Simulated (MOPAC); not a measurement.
**BPH5F (SMILES [BH3-][PH2+]F): levels of theory compared**

Aim: a comparison of 4 runs (MNDO, PM3, PM6, PM7) of BPH5F. 

Program for the calculation: MOPAC 23.2.5.

6 further runs of the same task are left out: 2 that didn't finish, 4 set aside as unsound or not needed.

**1. The molecule**

BPH5F: 8 atoms, total charge 0, spin state singlet. SMILES: `[BH3-][PH2+]F`. The coordinates come from a GFN2-xTB relaxation.

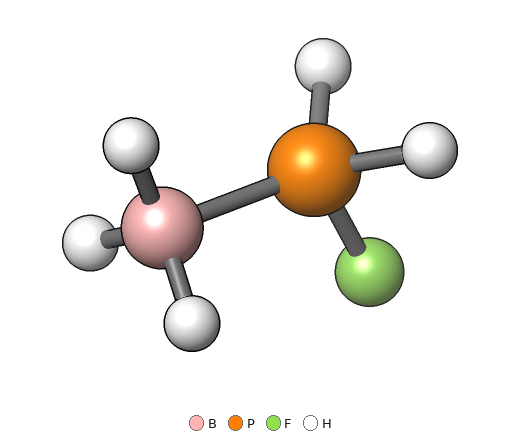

The structure, seen from a chosen angle (boron pink, phosphorus orange, fluorine green, hydrogen white).

**2. Energy and gradient at MNDO (run 1)**

File bfh5p.mop:

```
MNDO 1SCF BONDS DISP GRADIENTS AUX(PRECISION=6) THREADS=1
BFH5P

B -0.525110 1 0.874630 1 -0.448000 1
P 0.288000 1 -0.609520 1 0.411990 1
F 1.529250 1 -1.194390 1 -0.442790 1
H -0.897030 1 0.447050 1 -1.494090 1
H 0.345720 1 1.680310 1 -0.536530 1
H -1.410660 1 1.211300 1 0.267460 1
H 0.983450 1 -0.558610 1 1.620810 1
H -0.313620 1 -1.850770 1 0.621140 1
```

Started as:

```sh
$ mopac bfh5p.mop
```

bfh5p.out:

```text
MOPAC v23.2.5
MNDO CALCULATION RESULTS
[...]
           Empirical Formula: H5 B P F  =     8 atoms
      MOLECULAR POINT GROUP   :   Cs
[...]
     SCF FIELD WAS ACHIEVED
[...]
                              SUM =        -46.09250 KCAL/MOL = FINAL HEAT OF FORMATION
          TOTAL ENERGY            =       -776.76730 EV
          ELECTRONIC ENERGY       =      -1732.63159 EV
          CORE-CORE REPULSION     =        955.86430 EV
          COSMO AREA              =         96.77 SQUARE ANGSTROMS
          COSMO VOLUME            =         79.37 CUBIC ANGSTROMS
          GRADIENT NORM           =        142.72339          =       50.46034 PER ATOM
          IONIZATION POTENTIAL    =         12.294838 EV
          HOMO LUMO ENERGIES (EV) =        -12.295 -1.280
          NO. OF FILLED LEVELS    =         10
          MOLECULAR WEIGHT        =         65.8217         POINT GROUP:  Cs
[...]
                             CARTESIAN COORDINATES
   1    B       -0.525110000     0.874630000    -0.448000000
   2    P        0.288000000    -0.609520000     0.411990000
   3    F        1.529250000    -1.194390000    -0.442790000
   4    H       -0.897030000     0.447050000    -1.494090000
   5    H        0.345720000     1.680310000    -0.536530000
   6    H       -1.410660000     1.211300000     0.267460000
   7    H        0.983450000    -0.558610000     1.620810000
   8    H       -0.313620000    -1.850770000     0.621140000
           Empirical Formula: H5 B P F  =     8 atoms
      MOLECULAR POINT GROUP   :   Cs
[...]
              NET ATOMIC CHARGES AND DIPOLE CONTRIBUTIONS
  ATOM NO.   TYPE          CHARGE      No. of ELECS.   s-Pop       p-Pop
    1          B          -0.149401        3.1494     1.21694     1.93246
    2          P           0.711799        4.2882     1.58670     2.70151
    3          F          -0.331902        7.3319     1.90910     5.42280
    4          H          -0.056114        1.0561     1.05611
    5          H          -0.056213        1.0562     1.05621
    6          H          -0.061624        1.0616     1.06162
    7          H          -0.028213        1.0282     1.02821
    8          H          -0.028333        1.0283     1.02833
 DIPOLE           X         Y         Z       TOTAL
 POINT-CHG.    -0.601    -1.413     2.600     3.020
 HYBRID         0.780    -1.205     0.544     1.535
 SUM            0.179    -2.618     3.145     4.095
[...]
 * JOB ENDED NORMALLY *
[...]
```

Wall time 0.04 s (1 thread of Intel Xeon 6975P-C (Granite Rapids), shared host).

**3. Energy and gradient at PM3 (run 2)**

File job.mop:

```
DISP BONDS GRADIENTS 1SCF PM3 AUX(PRECISION=6) T=10M THREADS=1
BFH5P gradient

B     -0.525110 +1     0.874630 +1    -0.448000 +1
P      0.288000 +1    -0.609520 +1     0.411990 +1
F      1.529250 +1    -1.194390 +1    -0.442790 +1
H     -0.897030 +1     0.447050 +1    -1.494090 +1
H      0.345720 +1     1.680310 +1    -0.536530 +1
H     -1.410660 +1     1.211300 +1     0.267460 +1
H      0.983450 +1    -0.558610 +1     1.620810 +1
H     -0.313620 +1    -1.850770 +1     0.621140 +1
```

Started as:

```sh
$ mopac job.mop
```

job.out:

```text
MOPAC v23.2.5
PM3 CALCULATION RESULTS
[...]
           Empirical Formula: H5 B P F  =     8 atoms
      MOLECULAR POINT GROUP   :   Cs
[...]
     SCF FIELD WAS ACHIEVED
[...]
                              SUM =        -91.67981 KCAL/MOL = FINAL HEAT OF FORMATION
          TOTAL ENERGY            =       -736.11875 EV
          ELECTRONIC ENERGY       =      -1647.79537 EV
          CORE-CORE REPULSION     =        911.67662 EV
          COSMO AREA              =         96.77 SQUARE ANGSTROMS
          COSMO VOLUME            =         79.37 CUBIC ANGSTROMS
          GRADIENT NORM           =         84.61265          =       29.91509 PER ATOM
          IONIZATION POTENTIAL    =         10.985771 EV
          HOMO LUMO ENERGIES (EV) =        -10.986  0.723
          NO. OF FILLED LEVELS    =         10
          MOLECULAR WEIGHT        =         65.8217         POINT GROUP:  Cs
[...]
                             CARTESIAN COORDINATES
   1    B       -0.525110000     0.874630000    -0.448000000
   2    P        0.288000000    -0.609520000     0.411990000
   3    F        1.529250000    -1.194390000    -0.442790000
   4    H       -0.897030000     0.447050000    -1.494090000
   5    H        0.345720000     1.680310000    -0.536530000
   6    H       -1.410660000     1.211300000     0.267460000
   7    H        0.983450000    -0.558610000     1.620810000
   8    H       -0.313620000    -1.850770000     0.621140000
           Empirical Formula: H5 B P F  =     8 atoms
      MOLECULAR POINT GROUP   :   Cs
[...]
              NET ATOMIC CHARGES AND DIPOLE CONTRIBUTIONS
  ATOM NO.   TYPE          CHARGE      No. of ELECS.   s-Pop       p-Pop
    1          B          -0.722210        3.7222     0.87273     2.84948
    2          P           1.652864        3.3471     1.32635     2.02078
    3          F          -0.386642        7.3866     1.74047     5.64617
    4          H           0.015829        0.9842     0.98417
    5          H           0.015691        0.9843     0.98431
    6          H           0.008325        0.9917     0.99168
    7          H          -0.291906        1.2919     1.29191
    8          H          -0.291950        1.2920     1.29195
 DIPOLE           X         Y         Z       TOTAL
 POINT-CHG.     0.230    -2.067     2.360     3.146
 HYBRID         0.351    -0.850     0.644     1.122
 SUM            0.581    -2.917     3.004     4.227
[...]
 * JOB ENDED NORMALLY *
[...]
```

Run time: 0.04 s. Hardware: 1 thread of Intel Xeon 6975P-C (Granite Rapids), shared host.

Run 3 isn't shown in full; the table further down has it.

**4. Energy and gradient at PM7 (run 4)**

File job.mop:

```
PM7 1SCF DISP GRADIENTS BONDS AUX(PRECISION=9) THREADS=1
BFH5P, PM7

B -0.525110 1 0.874630 1 -0.448000 1
P 0.288000 1 -0.609520 1 0.411990 1
F 1.529250 1 -1.194390 1 -0.442790 1
H -0.897030 1 0.447050 1 -1.494090 1
H 0.345720 1 1.680310 1 -0.536530 1
H -1.410660 1 1.211300 1 0.267460 1
H 0.983450 1 -0.558610 1 1.620810 1
H -0.313620 1 -1.850770 1 0.621140 1
```

Started as:

```sh
$ mopac job.mop
```

job.out:

```text
MOPAC v23.2.5
PM7 CALCULATION RESULTS
[...]
           Empirical Formula: H5 B P F  =     8 atoms
      MOLECULAR POINT GROUP   :   Cs
[...]
     SCF FIELD WAS ACHIEVED
[...]
                              SUM =        -70.48556 KCAL/MOL = FINAL HEAT OF FORMATION
          TOTAL ENERGY            =       -765.75132 EV
          ELECTRONIC ENERGY       =      -1535.76973 EV
          CORE-CORE REPULSION     =        770.01841 EV
          COSMO AREA              =         96.77 SQUARE ANGSTROMS
          COSMO VOLUME            =         79.37 CUBIC ANGSTROMS
          GRADIENT NORM           =        113.99330          =       40.30272 PER ATOM
          IONIZATION POTENTIAL    =         11.623486 EV
          HOMO LUMO ENERGIES (EV) =        -11.623 -1.543
          NO. OF FILLED LEVELS    =         10
          MOLECULAR WEIGHT        =         65.8217         POINT GROUP:  Cs
[...]
                             CARTESIAN COORDINATES
   1    B       -0.525110000     0.874630000    -0.448000000
   2    P        0.288000000    -0.609520000     0.411990000
   3    F        1.529250000    -1.194390000    -0.442790000
   4    H       -0.897030000     0.447050000    -1.494090000
   5    H        0.345720000     1.680310000    -0.536530000
   6    H       -1.410660000     1.211300000     0.267460000
   7    H        0.983450000    -0.558610000     1.620810000
   8    H       -0.313620000    -1.850770000     0.621140000
           Empirical Formula: H5 B P F  =     8 atoms
      MOLECULAR POINT GROUP   :   Cs
[...]
              NET ATOMIC CHARGES AND DIPOLE CONTRIBUTIONS
  ATOM NO.   TYPE          CHARGE      No. of ELECS.   s-Pop       p-Pop       d-Pop
    1          B          -0.601653        3.6017     0.59900     3.00265
    2          P           0.091055        4.9089     1.67561     3.14397     0.08936
    3          F          -0.177560        7.1776     1.95910     5.21846
    4          H           0.111204        0.8888     0.88880
    5          H           0.111259        0.8887     0.88874
    6          H           0.104711        0.8953     0.89529
    7          H           0.180454        0.8195     0.81955
    8          H           0.180529        0.8195     0.81947
 DIPOLE           X         Y         Z       TOTAL
 POINT-CHG.    -0.084    -2.119     2.846     3.549
 HYBRID         0.452    -0.819     0.470     1.047
 SUM            0.368    -2.938     3.316     4.445
[...]
 * JOB ENDED NORMALLY *
[...]
```

It took 0.04 s on 1 thread of Intel Xeon 6975P-C (Granite Rapids), shared host.

**5. All runs side by side**

```tsv
run	level	heat of formation (kcal/mol)	dipole moment (D)	HOMO energy (eV)	LUMO energy (eV)	wall time
1	MNDO	-46.09	4.10	-12.29	-1.28	0.04 s
2	PM3	-91.68	4.23	-10.99	0.72	0.04 s
3	PM6	-43.04	5.22	-11.37	0.38	0.04 s
4	PM7	-70.49	4.45	-11.62	-1.54	0.04 s
```

**6. Results**

| quantity | value |
| --- | --- |
| run 4: total energy | -28.14084 Eh |
| run 4: dipole moment | 4.45 D |
| run 4: HOMO energy | -11.62 eV |
| run 4: LUMO energy | -1.54 eV |
| run 4: HOMO–LUMO gap | 10.08 eV |
| run 4: dispersion energy | -0.77 kJ/mol |
| run 4: heat of formation at this unrelaxed shape | -70.5 kcal/mol |
| run 4: largest force on an atom | 2.484 eV/Å |

What this shows: The dipole moment (its size) runs from 4.10 D (MNDO) to 5.22 D (PM6). The HOMO–LUMO gap runs from 10.08 eV (PM7) to 11.74 eV (PM6). Force-field and semi-empirical energies have zeros of their own, so their totals don't compare. All runs together took 0.16 s, the longest 0.04 s.
